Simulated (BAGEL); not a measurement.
**singlet [GaNH3]+: a chain of runs**

Wanted: the energy (singlet [GaNH3]+, HF/def2-SVP), then the energy (doublet GaNH3, NEVPT2(3,3)/def2-SVP), then the energy (doublet GaNH3, CASPT2(3,3)/def2-SVP) of GaH3N. 

The results are computed with BAGEL 1.2.2.

3 further runs of the same task are left out: 3 set aside as unsound or not needed.

**1. Starting point**

[GaNH3]+: 5 atoms, total charge +1, spin state singlet. As SMILES of the parent species, `[NH2][GaH]`. One bond was lengthened or shortened from a relaxed shape. That shape belongs to the parent species and isn't relaxed for this state.

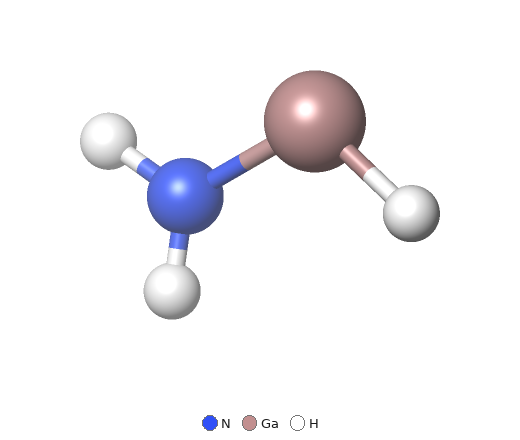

The structure, seen from a chosen angle (nitrogen blue, gallium pink, hydrogen white).

**2. The energy at HF/def2-SVP (density fitting with svp-jkfit) (run 1)**

calc.json

```json
{ "bagel": [

{
  "title": "molecule",
  "basis": "svp",
  "df_basis": "svp-jkfit",
  "angstrom": "true",
  "geometry": [
    { "atom": "N", "xyz": [      -0.226407,      -0.551187,      -0.005404 ] },
    { "atom": "Ga", "xyz": [       0.800993,       0.915713,       0.346896 ] },
    { "atom": "H", "xyz": [      -0.961307,      -0.568487,      -0.695204 ] },
    { "atom": "H", "xyz": [      -0.115200,      -1.569300,       0.532000 ] },
    { "atom": "H", "xyz": [       0.493693,       2.230713,      -0.500204 ] }
  ]
},

{ "title": "hf", "charge": 1 },

{ "title": "print", "file": "orbitals.molden", "orbitals": "true" }

]}
```

Started as:

```console
$ BAGEL_NUM_THREADS=1 BAGEL calc.json > calc.out
```

The program printed:

```text
* using 1 threads per process

  ===============================================================
  ===============================================================

  *** Geometry ***

  { "atom" : "N", "xyz" : [     -0.427847,     -1.041592,     -0.010212 ] },
  { "atom" : "Ga", "xyz" : [      1.513657,      1.730447,      0.655538 ] },
  { "atom" : "H", "xyz" : [     -1.816607,     -1.074285,     -1.313745 ] },
  { "atom" : "H", "xyz" : [     -0.217696,     -2.965547,      1.005334 ] },
  { "atom" : "H", "xyz" : [      0.932945,      4.215437,     -0.945249 ] },

  Number of auxiliary basis functions:      397

  Since a DF basis is specified, we compute 2- and 3-index integrals:
    o Being stored without compression. Storage requirement is 0.012 GB

  Number of basis functions:       61
  Number of electrons      :       41

    * METHOD: MOLECULE                             0.09

  *** RHF ***

  === Nuclear Repulsion ===
    94.6126237645

      * DIIS with orbital gradients will be used.

  === RHF iteration (svp) ===
      0      -1978.68306471          0.02296227           0.02
      1      -1978.76061489          0.01890466           0.02
      2      -1978.83655948          0.00155078           0.02
      3      -1978.83781652          0.00031122           0.02
      4      -1978.83785399          0.00015509           0.02
      5      -1978.83786042          0.00002867           0.02
      6      -1978.83786099          0.00000789           0.02
      7      -1978.83786103          0.00000185           0.02
      8      -1978.83786103          0.00000104           0.02
      9      -1978.83786103          0.00000041           0.02
     10      -1978.83786103          0.00000011           0.02
     11      -1978.83786103          0.00000004           0.02
     12      -1978.83786103          0.00000001           0.02
     13      -1978.83786103          0.00000001           0.02
    * SCF iteration converged.

    * Permanent dipole moment:
           (   -0.660064,    -0.073463,    -0.594249) a.u.

    * METHOD: HF                                   0.37

    * METHOD: PRINT                                0.00

  ===============================================================
```

Wall time 0.74 s (1 thread of Intel Xeon 6975P-C (Granite Rapids), shared host); peak memory 0.14 GiB.

**3. Doublet neutral GaNH3: the energy at NEVPT2(3,3)/def2-SVP (density fitting with svp-jkfit) (run 2)**

calc.json

```json
{ "bagel" : [

{
  "title" : "molecule",
  "basis" : "svp",
  "df_basis" : "svp-jkfit",
  "angstrom" : true,
  "geometry" : [
    { "atom" : "N", "xyz" : [      -0.226407,      -0.551187,      -0.005404 ] },
    { "atom" : "Ga", "xyz" : [       0.800993,       0.915713,       0.346896 ] },
    { "atom" : "H", "xyz" : [      -0.961307,      -0.568487,      -0.695204 ] },
    { "atom" : "H", "xyz" : [      -0.115200,      -1.569300,       0.532000 ] },
    { "atom" : "H", "xyz" : [       0.493693,       2.230713,      -0.500204 ] }
  ]
},

{
  "title" : "hf",
  "charge" : 1
},

{
  "title" : "casscf",
  "nstate" : 1,
  "nact" : 3,
  "nclosed" : 19,
  "charge" : 0,
  "nspin" : 1,
  "active" : [18, 21, 26],
  "maxiter" : 200,
  "natocc" : true
},

{
  "title" : "nevpt2",
  "nstate" : 1,
  "nact" : 3,
  "nclosed" : 19,
  "charge" : 0,
  "nspin" : 1,
  "active" : [18, 21, 26],
  "maxiter" : 200,
  "natocc" : true,
  "ncore" : 10
},

{
  "title" : "print",
  "file" : "orbitals.molden",
  "orbitals" : true
}

]}
```

Started as:

```console
$ BAGEL_NUM_THREADS=1 BAGEL calc.json > calc.out
```

The program printed:

```text
* using 1 threads per process

  ===============================================================
  ===============================================================

  *** Geometry ***

  { "atom" : "N", "xyz" : [     -0.427847,     -1.041592,     -0.010212 ] },
  { "atom" : "Ga", "xyz" : [      1.513657,      1.730447,      0.655538 ] },
  { "atom" : "H", "xyz" : [     -1.816607,     -1.074285,     -1.313745 ] },
  { "atom" : "H", "xyz" : [     -0.217696,     -2.965547,      1.005334 ] },
  { "atom" : "H", "xyz" : [      0.932945,      4.215437,     -0.945249 ] },

  Number of auxiliary basis functions:      397

  Since a DF basis is specified, we compute 2- and 3-index integrals:
    o Being stored without compression. Storage requirement is 0.012 GB

  Number of basis functions:       61
  Number of electrons      :       41

    * METHOD: MOLECULE                             0.09

  *** RHF ***

  === Nuclear Repulsion ===
    94.6126237645

      * DIIS with orbital gradients will be used.

  === RHF iteration (svp) ===
      0      -1978.68306471          0.02296227           0.02
      1      -1978.76061489          0.01890466           0.02
      2      -1978.83655948          0.00155078           0.02
[... 10 lines of this table left out ...]
     13      -1978.83786103          0.00000001           0.02
    * SCF iteration converged.

    * Permanent dipole moment:
           (   -0.660064,    -0.073463,    -0.594249) a.u.

    * METHOD: HF                                   0.37

  ---------------------------
      CASSCF calculation
  ---------------------------

    ==== Active orbitals : =====
         Orbital 18
         Orbital 21
         Orbital 26
    ============================

    * nstate   :      1
    * nclosed  :     19
    * nact     :      3
    * nvirt    :     39
  === CASSCF iteration (svp) ===

    * Using the second-order algorithm

      0  0     -1979.09899701     1.15e-02      0.01

      1  0     -1979.12139805     1.14e-03      0.12
[... 21 lines of this table left out ...]
     12  0     -1979.13745830     3.62e-09      0.09

    * Second-order optimization converged. *

     guess   0:   closed 1..                  open .1.

  === FCI iteration ===

      0  0     -1979.11499083     6.20e-02      0.00
      1  0     -1979.13743620     1.52e-03      0.00
      2  0     -1979.13745823     8.41e-05      0.00
      3  0     -1979.13745830     8.38e-06      0.00
      4  0     -1979.13745830     2.52e-07      0.00
      5  0     -1979.13745830     2.66e-09      0.00
      6  0 *   -1979.13745830     3.12e-11      0.00

     * ci vector, state   0, <S^2> = 0.7500
       2a.     0.9927837418
       .a2     0.1198669644

    * METHOD: CASSCF                               1.41

    * freezing 10 orbitals

  === DF-NEVPT2 calculation ===

    * 3-index integral transformation done
    * assembly done

      NEVPT2 correlation energy:   -0.3564867312      0.05

          (+0)     -0.2678647482
          (+0)'    -0.0285779343
          (+1)     -0.0100511003
          (+1)'    -0.0004270885
          (+2)     -0.0003356454
          (-1)     -0.0409030251
          (-1)'    -0.0004456357
          (-2)     -0.0078815536

      NEVPT2 total energy:       -1979.4939450316

    * METHOD: NEVPT2                               0.09

    * METHOD: PRINT                                0.00

  ===============================================================
```

It took 2.2 s on 1 thread of Intel Xeon 6975P-C (Granite Rapids), shared host; peak memory 0.14 GiB.

**4. Doublet neutral GaNH3: the energy at CASPT2(3,3)/def2-SVP (density fitting with svp-jkfit) (run 3)**

input.json

```json
{ "bagel" : [

{
  "title" : "molecule",
  "basis" : "svp",
  "df_basis" : "svp-jkfit",
  "angstrom" : true,
  "geometry" : [
    { "atom" : "N", "xyz" : [   -0.226407,   -0.551187,   -0.005404 ] },
    { "atom" : "Ga", "xyz" : [    0.800993,    0.915713,    0.346896 ] },
    { "atom" : "H", "xyz" : [   -0.961307,   -0.568487,   -0.695204 ] },
    { "atom" : "H", "xyz" : [   -0.115200,   -1.569300,    0.532000 ] },
    { "atom" : "H", "xyz" : [    0.493693,    2.230713,   -0.500204 ] }
  ]
},
{ "title" : "hf", "charge" : 1 },
{
  "title" : "casscf",
  "nstate" : 1,
  "nact" : 3,
  "nclosed" : 19,
  "charge" : 0,
  "nspin" : 1,
  "active" : [18, 21, 26],
  "maxiter" : 200,
  "natocc" : true
},
{ "title" : "print", "file" : "orbitals.molden", "orbitals" : true },
{ "title" : "smith", "method" : "caspt2", "ms" : true, "xms" : true, "sssr" : true, "shift" : 0.2, "shift_imag" : true, "ncore" : 10 }

]}
```

Started as:

```console
$ BAGEL_NUM_THREADS=1 BAGEL input.json > input.out
```

The program printed:

```text
* using 1 threads per process

  ===============================================================
  ===============================================================

  *** Geometry ***

  { "atom" : "N", "xyz" : [     -0.427847,     -1.041592,     -0.010212 ] },
  { "atom" : "Ga", "xyz" : [      1.513657,      1.730447,      0.655538 ] },
  { "atom" : "H", "xyz" : [     -1.816607,     -1.074285,     -1.313745 ] },
  { "atom" : "H", "xyz" : [     -0.217696,     -2.965547,      1.005334 ] },
  { "atom" : "H", "xyz" : [      0.932945,      4.215437,     -0.945249 ] },

  Number of auxiliary basis functions:      397

  Since a DF basis is specified, we compute 2- and 3-index integrals:
    o Being stored without compression. Storage requirement is 0.012 GB

  Number of basis functions:       61
  Number of electrons      :       41

    * METHOD: MOLECULE                             0.09

  *** RHF ***

  === Nuclear Repulsion ===
    94.6126237645

      * DIIS with orbital gradients will be used.

[... 6 lines left out ...]
    * SCF iteration converged.
[... 1 line left out ...]
    * Permanent dipole moment:
[... 28 lines left out ...]
    * Second-order optimization converged. *
[... 13 lines left out ...]
     * ci vector, state   0, <S^2> = 0.7500
[... 16 lines left out ...]
    * Zeroth order energy : state  0       -1.3553056908
[... 4 lines left out ...]
       #      aibj      arbs      arbi      airj      risj      airs      arst      rist         Etot      error   time
[... 2 lines left out ...]
       0  -0.26803  -0.00938  -0.04264  -0.01092  -0.00047  -0.02530  -0.00044  -0.00040   -0.3575817  0.0026022   0.02
       1  -0.26825  -0.00946  -0.04283  -0.01106  -0.00051  -0.02597  -0.00046  -0.00043   -0.3589648  0.0004614   0.02
       2  -0.26829  -0.00946  -0.04280  -0.01106  -0.00052  -0.02600  -0.00046  -0.00043   -0.3590217  0.0001054   0.02
       3  -0.26828  -0.00946  -0.04280  -0.01106  -0.00052  -0.02601  -0.00046  -0.00043   -0.3590241  0.0000236   0.02
       4  -0.26828  -0.00946  -0.04280  -0.01106  -0.00052  -0.02601  -0.00046  -0.00043   -0.3590243  0.0000053   0.02
       5  -0.26828  -0.00946  -0.04280  -0.01106  -0.00052  -0.02601  -0.00046  -0.00043   -0.3590243  0.0000011   0.02
       6  -0.26828  -0.00946  -0.04280  -0.01106  -0.00052  -0.02601  -0.00046  -0.00043   -0.3590243  0.0000003   0.02

      ------------------------------------------------------------------------------------------------------------------

    * CASPT2 energy : state  0    -1979.4981480605
        w/o shift correction      -1979.4964826029
        reference weight              0.9057274438

    * METHOD: SMITH                                0.23

  ===============================================================
```

Wall time 2.4 s (1 thread of Intel Xeon 6975P-C (Granite Rapids), shared host); peak memory 0.14 GiB.

**5. Outcome**

| quantity | value |
| --- | --- |
| run 1, HF/def2-SVP: total energy | -1978.83786 Eh |
| run 1, HF/def2-SVP: HOMO energy | -16.47 eV |
| run 1, HF/def2-SVP: LUMO energy | -7.02 eV |
| run 1, HF/def2-SVP: HOMO–LUMO gap | 9.45 eV |
| doublet neutral GaNH3, run 2: total energy | -1979.49395 Eh |
| doublet neutral GaNH3, run 3: total energy | -1979.49815 Eh |
